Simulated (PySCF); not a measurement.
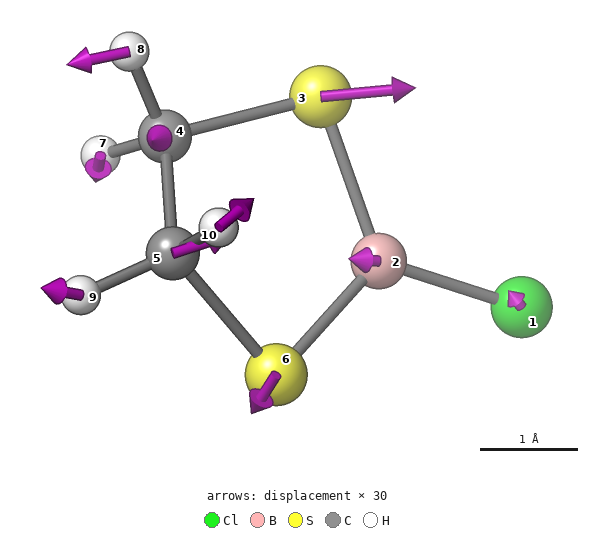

This is a relaxation of C2H4BClS2. The starting structure is drawn; purple arrows show the displacements, magnified 30 times. The two geometries are superimposed by the best rigid fit.

Style: ball-and-stick. Shown at a tilt.

The start comes from GFN2-xTB. Its atoms were then displaced at random by about 0.01 Å.

The calculation used PBE0-D3(BJ)/def2-SVP geometry optimisation, gas phase in PySCF 2.14.0, density-fitted response routines. 

### Which element moves most?

Sulfur: up to 0.033 Å, against 0.023 Å for hydrogen.

### Describe the change and its energy.

Over 6 geometry steps the energy falls by 5.37 kJ/mol. The largest move after the best rigid fit is that of S3, 0.033 Å. Largest moves by element: S 0.033 Å, H 0.023 Å, C 0.023 Å, B 0.012 Å, Cl 0.008 Å. Some distances before and after: S3–C4 1.791 → 1.830 Å, C5–H9 1.065 → 1.100 Å, C4–H7 1.082 → 1.101 Å, C4–C5 1.531 → 1.514 Å. Cost: 37 s on 1 thread of Arm Neoverse V2, with other jobs on the host.
